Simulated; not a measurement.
## SiH3ClO2: molecular dynamics (part 1 of 2)

SiH3ClO2, computed with RKS BLYP/def2-SVP.

One setting was made poor on purpose. It belongs to a series of runs on one base structure; here: dynamics from the start.

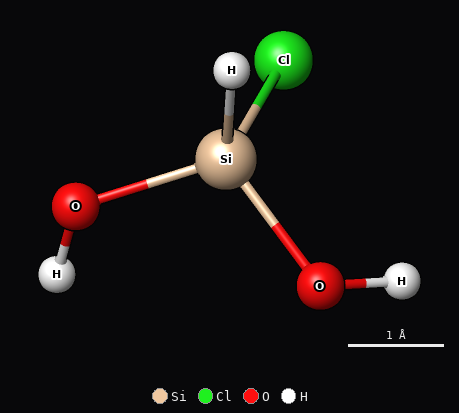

Figure 1. The input geometry (ball-and-stick view, seen at a tilt).

Input file
```yaml
crystal:
  periodic: [false, false, false]
  atoms:
    - { symbol: Si, position_ang: [-0.003094, -0.038545, -0.009824] }
    - { symbol: Cl, position_ang: [0.040938, -0.028682, 2.095189] }
    - { symbol: O, position_ang: [1.518473, -0.021496, -0.676822] }
    - { symbol: H, position_ang: [2.044747, -0.836695, -0.5751] }
    - { symbol: H, position_ang: [-0.647246, 1.215683, -0.467008] }
    - { symbol: O, position_ang: [-0.801181, -1.428331, -0.483527] }
    - { symbol: H, position_ang: [-1.392738, -1.830036, 0.178893] }
basis:
  gaussian: { orbitals: def2-SVP }
hamiltonian:
  xc: blyp
md:
  timestep: 2.0
  n_steps: 40
  ensemble: nve
  temperature: 300.0
  initial_velocities: maxwell_boltzmann
  seed: 543571
```

Machine: 1 thread of Arm Neoverse V1, 24 GiB of memory available, shared host.

Launch command:
```bash
dft run input.yaml --threads 1 --pin off --max-ram 2048MiB --backend cpu --events-out ev --progress --plain --runs-dir out
```

Output
```
Engine: dft, aarch64-unknown-linux-gnu
Functional definition: BLYP
  parameter beta = 0.0042
  parameter a = 0.04918
  parameter b = 0.132
  parameter c = 0.2533
  parameter d = 0.349
  exchange = b88_x(beta = beta)
  correlation = lyp_c(a = a, b = b, c = c, d = d)
851 factors; their error is unknown
mean field evaluation 1: about -24525.9370 eV, gradient 7.7e1 eV
mean field evaluation 2: about -24477.5978 eV, gradient 1.7e2 eV
mean field evaluation 4: about -24536.1565 eV, gradient 6.6e0 eV
mean field evaluation 8: about -24536.2606 eV, gradient 4.6e-2 eV
mean field evaluation 16: about -24536.2092 eV, gradient 3.8e-5 eV
mean field -24536.20921896 eV, -901.6890575570 hartree, gradient 3.8e-5 eV, S^2 0.000000; 0 other end points of the search recorded, 0 dependent functions left out
the calculation of the forces begins
reference -24536.20950666 eV, -901.6890681295 hartree; 25, 25 occupied and 54, 54 virtual orbitals, 851 factors
md step     0: t =     0.00 fs  T =   300.0 K  F+E_penalty+E_count = -24536.20921896 eV  E_kin = 0.193890 eV  conserved = -24536.01532897 eV  (26 SCF iters)
these checks for a lower state are left out or cut short: starts, cluster_reference, orbital_swaps, neighbouring_geometries, increment
851 factors; their error is unknown
mean field -24536.09978188 eV, -901.6850358183 hartree, gradient 7.8e-6 eV, S^2 0.000000; 0 other end points of the search recorded, 0 dependent functions left out
[... from here on the field's lines of each further geometry are left out, up to the last ...]
md step     1: t =     2.00 fs  T =   190.9 K  F+E_penalty+E_count = -24536.09978188 eV  E_kin = 0.123352 eV  conserved = -24535.97643031 eV  (29 SCF iters)
md step     2: t =     4.00 fs  T =   207.3 K  F+E_penalty+E_count = -24536.13559032 eV  E_kin = 0.133962 eV  conserved = -24536.00162829 eV  (27 SCF iters)
md step     3: t =     6.00 fs  T =   137.1 K  F+E_penalty+E_count = -24536.05993733 eV  E_kin = 0.088630 eV  conserved = -24535.97130718 eV  (29 SCF iters)
md step     4: t =     8.00 fs  T =   144.0 K  F+E_penalty+E_count = -24536.10628327 eV  E_kin = 0.093060 eV  conserved = -24536.01322294 eV  (29 SCF iters)
md step     5: t =    10.00 fs  T =    44.1 K  F+E_penalty+E_count = -24536.00773390 eV  E_kin = 0.028480 eV  conserved = -24535.97925433 eV  (26 SCF iters)
md step     6: t =    12.00 fs  T =   121.0 K  F+E_penalty+E_count = -24536.08062974 eV  E_kin = 0.078219 eV  conserved = -24536.00241029 eV  (28 SCF iters)
md step     7: t =    14.00 fs  T =   135.5 K  F+E_penalty+E_count = -24536.07038310 eV  E_kin = 0.087589 eV  conserved = -24535.98279453 eV  (29 SCF iters)
md step     8: t =    16.00 fs  T =   197.3 K  F+E_penalty+E_count = -24536.14439269 eV  E_kin = 0.127511 eV  conserved = -24536.01688155 eV  (27 SCF iters)
md step     9: t =    18.00 fs  T =   165.6 K  F+E_penalty+E_count = -24536.09425509 eV  E_kin = 0.107024 eV  conserved = -24535.98723075 eV  (28 SCF iters)
md step    10: t =    20.00 fs  T =   239.4 K  F+E_penalty+E_count = -24536.16436520 eV  E_kin = 0.154738 eV  conserved = -24536.00962723 eV  (29 SCF iters)
md step    11: t =    22.00 fs  T =   180.2 K  F+E_penalty+E_count = -24536.10836213 eV  E_kin = 0.116461 eV  conserved = -24535.99190147 eV  (28 SCF iters)
md step    12: t =    24.00 fs  T =   143.7 K  F+E_penalty+E_count = -24536.10905203 eV  E_kin = 0.092853 eV  conserved = -24536.01619938 eV  (28 SCF iters)
md step    13: t =    26.00 fs  T =    81.1 K  F+E_penalty+E_count = -24536.04570066 eV  E_kin = 0.052422 eV  conserved = -24535.99327830 eV  (29 SCF iters)
md step    14: t =    28.00 fs  T =   117.9 K  F+E_penalty+E_count = -24536.08687492 eV  E_kin = 0.076185 eV  conserved = -24536.01068991 eV  (26 SCF iters)
md step    15: t =    30.00 fs  T =    64.3 K  F+E_penalty+E_count = -24536.03882454 eV  E_kin = 0.041568 eV  conserved = -24535.99725674 eV  (28 SCF iters)
md step    16: t =    32.00 fs  T =    72.6 K  F+E_penalty+E_count = -24536.06233460 eV  E_kin = 0.046931 eV  conserved = -24536.01540364 eV  (27 SCF iters)
md step    17: t =    34.00 fs  T =   108.6 K  F+E_penalty+E_count = -24536.07189022 eV  E_kin = 0.070161 eV  conserved = -24536.00172963 eV  (29 SCF iters)
md step    18: t =    36.00 fs  T =   177.7 K  F+E_penalty+E_count = -24536.12928183 eV  E_kin = 0.114868 eV  conserved = -24536.01441423 eV  (28 SCF iters)
md step    19: t =    38.00 fs  T =   140.2 K  F+E_penalty+E_count = -24536.09207266 eV  E_kin = 0.090586 eV  conserved = -24536.00148658 eV  (28 SCF iters)
md step    20: t =    40.00 fs  T =   159.1 K  F+E_penalty+E_count = -24536.12113179 eV  E_kin = 0.102828 eV  conserved = -24536.01830389 eV  (28 SCF iters)
md step    21: t =    42.00 fs  T =   166.3 K  F+E_penalty+E_count = -24536.11397269 eV  E_kin = 0.107452 eV  conserved = -24536.00652090 eV  (28 SCF iters)
md step    22: t =    44.00 fs  T =   157.8 K  F+E_penalty+E_count = -24536.11680026 eV  E_kin = 0.101987 eV  conserved = -24536.01481342 eV  (27 SCF iters)
md step    23: t =    46.00 fs  T =    71.5 K  F+E_penalty+E_count = -24536.05101535 eV  E_kin = 0.046202 eV  conserved = -24536.00481336 eV  (28 SCF iters)
md step    24: t =    48.00 fs  T =    75.1 K  F+E_penalty+E_count = -24536.06487223 eV  E_kin = 0.048565 eV  conserved = -24536.01630689 eV  (26 SCF iters)
md step    25: t =    50.00 fs  T =    92.5 K  F+E_penalty+E_count = -24536.06970253 eV  E_kin = 0.059776 eV  conserved = -24536.00992643 eV  (29 SCF iters)
md step    26: t =    52.00 fs  T =    84.7 K  F+E_penalty+E_count = -24536.06326869 eV  E_kin = 0.054773 eV  conserved = -24536.00849546 eV  (28 SCF iters)
md step    27: t =    54.00 fs  T =    91.8 K  F+E_penalty+E_count = -24536.07044241 eV  E_kin = 0.059342 eV  conserved = -24536.01110077 eV  (27 SCF iters)
md step    28: t =    56.00 fs  T =   152.1 K  F+E_penalty+E_count = -24536.11158148 eV  E_kin = 0.098304 eV  conserved = -24536.01327721 eV  (28 SCF iters)
md step    29: t =    58.00 fs  T =   195.9 K  F+E_penalty+E_count = -24536.13968225 eV  E_kin = 0.126591 eV  conserved = -24536.01309143 eV  (28 SCF iters)
md step    30: t =    60.00 fs  T =   163.4 K  F+E_penalty+E_count = -24536.11099141 eV  E_kin = 0.105591 eV  conserved = -24536.00540001 eV  (28 SCF iters)
md step    31: t =    62.00 fs  T =   159.2 K  F+E_penalty+E_count = -24536.11839873 eV  E_kin = 0.102920 eV  conserved = -24536.01547828 eV  (28 SCF iters)
md step    32: t =    64.00 fs  T =   155.9 K  F+E_penalty+E_count = -24536.11179899 eV  E_kin = 0.100787 eV  conserved = -24536.01101186 eV  (27 SCF iters)
md step    33: t =    66.00 fs  T =   122.7 K  F+E_penalty+E_count = -24536.08768834 eV  E_kin = 0.079325 eV  conserved = -24536.00836317 eV  (29 SCF iters)
md step    34: t =    68.00 fs  T =    70.4 K  F+E_penalty+E_count = -24536.04529072 eV  E_kin = 0.045515 eV  conserved = -24535.99977580 eV  (29 SCF iters)
md step    35: t =    70.00 fs  T =   112.6 K  F+E_penalty+E_count = -24536.08922587 eV  E_kin = 0.072762 eV  conserved = -24536.01646423 eV  (28 SCF iters)
md step    36: t =    72.00 fs  T =   137.9 K  F+E_penalty+E_count = -24536.09406288 eV  E_kin = 0.089155 eV  conserved = -24536.00490763 eV  (27 SCF iters)
md step    37: t =    74.00 fs  T =   157.1 K  F+E_penalty+E_count = -24536.10793304 eV  E_kin = 0.101540 eV  conserved = -24536.00639260 eV  (28 SCF iters)
md step    38: t =    76.00 fs  T =   159.4 K  F+E_penalty+E_count = -24536.10031066 eV  E_kin = 0.103004 eV  conserved = -24535.99730671 eV  (27 SCF iters)
md step    39: t =    78.00 fs  T =   228.8 K  F+E_penalty+E_count = -24536.16873857 eV  E_kin = 0.147881 eV  conserved = -24536.02085802 eV  (26 SCF iters)
the calculation of the forces begins
reference -24536.11210157 eV, -901.6854885585 hartree; 25, 25 occupied and 54, 54 virtual orbitals, 851 factors
851 factors; their error is unknown
mean field -24536.11181385 eV, -901.6854779851 hartree, gradient 2.7e-5 eV, S^2 0.000000; 1 other end points of the search recorded, 0 dependent functions left out
the calculation of the forces begins
reference -24536.11210157 eV, -901.6854885585 hartree; 25, 25 occupied and 54, 54 virtual orbitals, 851 factors
md step    40: t =    80.00 fs  T =   178.6 K  F+E_penalty+E_count = -24536.11181385 eV  E_kin = 0.115449 eV  conserved = -24535.99636503 eV  (27 SCF iters)
```

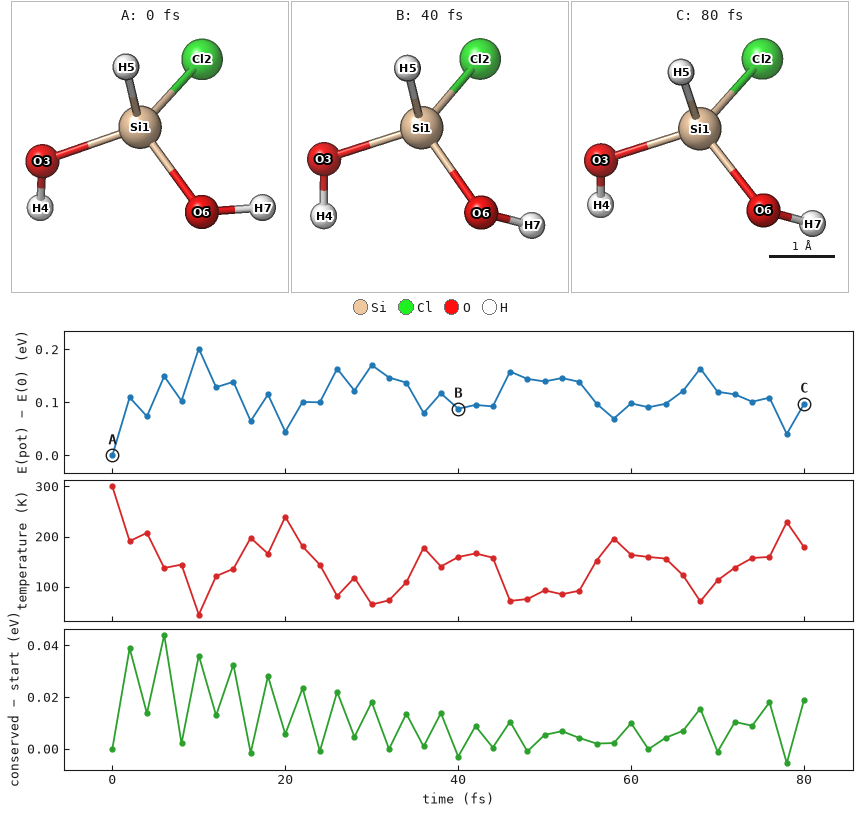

Figure 2. Frames of the molecular dynamics (ball-and-stick, seen at a tilt) above the curves, on which the letters mark them. The trajectory kept here has 41 frames over 80 fs. The temperature starts at 300 K, ranges from 44 to 300 K and averages 138 K over the second half. The potential energy ends 0.097 eV above its first value. The conserved quantity stays within 0.05 eV. After an unweighted best fit of the last frame on the first, the root-mean-square displacement is 0.13 Å, and H7 has moved furthest (0.24 Å).

```
Total energy: -24536.11210157 eV, -901.6854885585 hartree
Atom 0 at     0.004914    -0.057391    -0.019953 Å, force    -0.258643     1.102038    -0.115745 eV/Å
Atom 1 at     0.038663    -0.025657     2.104513 Å, force     0.019510    -0.002364    -0.348484 eV/Å
Atom 2 at     1.534123    -0.007864    -0.677815 Å, force    -1.064584     1.442934    -0.080907 eV/Å
Atom 3 at     2.020225    -0.801861    -0.561236 Å, force     1.279023    -1.717849     0.188013 eV/Å
Atom 4 at    -0.616449     1.207212    -0.597949 Å, force     0.130312    -0.586956     0.431829 eV/Å
Atom 5 at    -0.845592    -1.402919    -0.477665 Å, force     0.149704     0.421546    -0.833986 eV/Å
Atom 6 at    -1.085631    -2.057385     0.173002 Å, force    -0.255322    -0.659349     0.759279 eV/Å
Dipole moment:     0.031036    -0.429098     0.052858 e Å
```

Trajectory as extended XYZ (Å, eV, eV/Å), 27 of the 41 frames kept, from step=0 to step=40
```
7
Properties=species:S:1:pos:R:3:forces:R:3 step=0 time_fs=0.0 energy=-24536.20922 temperature=300.0
Si   -0.0031   -0.0385   -0.0098    0.0007  -0.0004  -0.0013
Cl    0.0409   -0.0287    2.0952   -0.0006  -0.0006  -0.0001
O     1.5185   -0.0215   -0.6768    0.0003  -0.0011   0.0005
H     2.0447   -0.8367   -0.5751    0.0003   0.0014  -0.0005
H    -0.6472    1.2157   -0.4670   -0.0002  -0.0008   0.0000
O    -0.8012   -1.4283   -0.4835   -0.0017   0.0002   0.0027
H    -1.3927   -1.8300    0.1789    0.0011   0.0012  -0.0014
7
Properties=species:S:1:pos:R:3:forces:R:3 step=2 time_fs=4.0 energy=-24536.13559 temperature=207.3
Si   -0.0110   -0.0335   -0.0074    0.6312  -1.1273   0.0468
Cl    0.0457   -0.0264    2.0952   -0.1071  -0.0169  -0.0053
O     1.5195   -0.0161   -0.6669    0.4082  -0.9248   0.0940
H     2.0077   -0.8785   -0.5926   -0.3090   0.6937  -0.0735
H    -0.5098    1.2158   -0.4898   -0.7532   0.8674  -0.2470
O    -0.8072   -1.4428   -0.4967   -0.1339   0.3016   0.5454
H    -1.3607   -1.8630    0.2033    0.2638   0.2064  -0.3605
7
Properties=species:S:1:pos:R:3:forces:R:3 step=3 time_fs=6.0 energy=-24536.05994 temperature=137.1
Si   -0.0137   -0.0332   -0.0060    0.4447  -0.4179  -0.3906
Cl    0.0479   -0.0253    2.0952   -0.1429  -0.0314  -0.0290
O     1.5223   -0.0177   -0.6615   -1.2314   1.6955  -0.0173
H     1.9582   -0.8414   -0.6072    1.3049  -2.0735   0.0800
H    -0.4807    1.2641   -0.5153   -0.5758   0.1026   0.0664
O    -0.8115   -1.4498   -0.5006    1.2159   1.5585  -0.9798
H    -1.3172   -1.8589    0.1814   -1.0153  -0.8338   1.2703
7
Properties=species:S:1:pos:R:3:forces:R:3 step=5 time_fs=10.0 energy=-24536.00773 temperature=44.1
Si   -0.0177   -0.0334   -0.0053    0.0588   0.5219  -0.7762
Cl    0.0518   -0.0232    2.0951   -0.1889  -0.0359  -0.0099
O     1.5216   -0.0133   -0.6508    0.8065  -1.9672   0.0201
H     1.9690   -0.9319   -0.6314   -0.6896   1.6468  -0.0383
H    -0.4797    1.3428   -0.5470   -0.2172  -1.0141   0.4998
O    -0.8136   -1.4543   -0.5124   -0.4649   0.1504   1.4187
H    -1.3120   -1.9169    0.2369    0.6953   0.6982  -1.1143
7
Properties=species:S:1:pos:R:3:forces:R:3 step=6 time_fs=12.0 energy=-24536.08063 temperature=121.0
Si   -0.0195   -0.0326   -0.0065    0.0914   0.3506  -0.6992
Cl    0.0535   -0.0222    2.0951   -0.1952  -0.0441  -0.0315
O     1.5230   -0.0161   -0.6453    0.3622  -1.1727  -0.0202
H     1.9528   -0.9171   -0.6456   -0.2838   0.8675  -0.0066
H    -0.4941    1.3305   -0.5365   -0.2246  -0.8833   0.4260
O    -0.8153   -1.4551   -0.5146   -0.0017   0.5836   0.8211
H    -1.2846   -1.9204    0.2230    0.2517   0.2984  -0.4896
7
Properties=species:S:1:pos:R:3:forces:R:3 step=8 time_fs=16.0 energy=-24536.14439 temperature=197.3
Si   -0.0225   -0.0303   -0.0113    0.5412  -1.1333   0.0388
Cl    0.0562   -0.0204    2.0948   -0.1773  -0.0537  -0.0752
O     1.5250   -0.0234   -0.6343   -0.3389   0.3196  -0.0577
H     1.9400   -0.8936   -0.6770    0.3250  -0.4691  -0.0149
H    -0.5543    1.2273   -0.4768   -0.5865   0.5711  -0.1958
O    -0.8162   -1.4496   -0.5172    0.4161   0.9319   0.0875
H    -1.2423   -1.9372    0.2042   -0.1795  -0.1665   0.2173
```

Time and hardware: the BLYP/def2-SVP dynamics run behind this (7 atoms in its input) took 86 s (wall time) on one thread of Arm Neoverse V1. The machine was shared, so the time is rough. The program was a development build.
